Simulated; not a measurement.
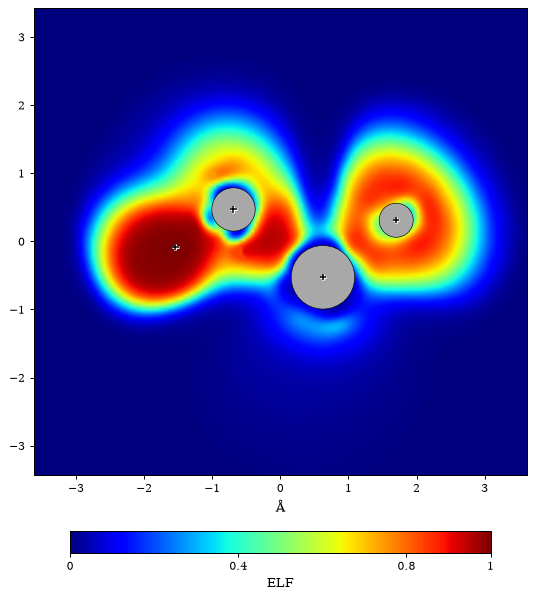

The electron localisation function on a plane through atoms (crosses mark nuclei in the plane; grey discs cover the cores).

Computed with RKS PBE0-D4/def2-TZVPP.

Candidates:
A. CH$_{6}$ClOSi···Cl
B. BClF$_{2}$H$_{3}$N
C. Cl$_{3}$HSi···H···Br

> Which system is this?

Candidate B: BClF$_{2}$H$_{3}$N on the plane of atoms F4, B1 and N6, which holds B, F, H and N. B–F (1.36 Å): the ELF peaks at about 0.85 between the atoms; a polar covalent bond. B–N (1.65 Å): the ELF peaks at about 0.95 between the atoms; a shared but strongly polarised pair.

Cost: 3 timed runs behind this (PBE0-D4/def2-TZVPP; inputs of 7 to 11 atoms) took 1.6 to 3.2 s of wall time each, on 4 to 8 threads of Arm Neoverse V2. The hosts were shared, so the times are rough. The program was a development build.
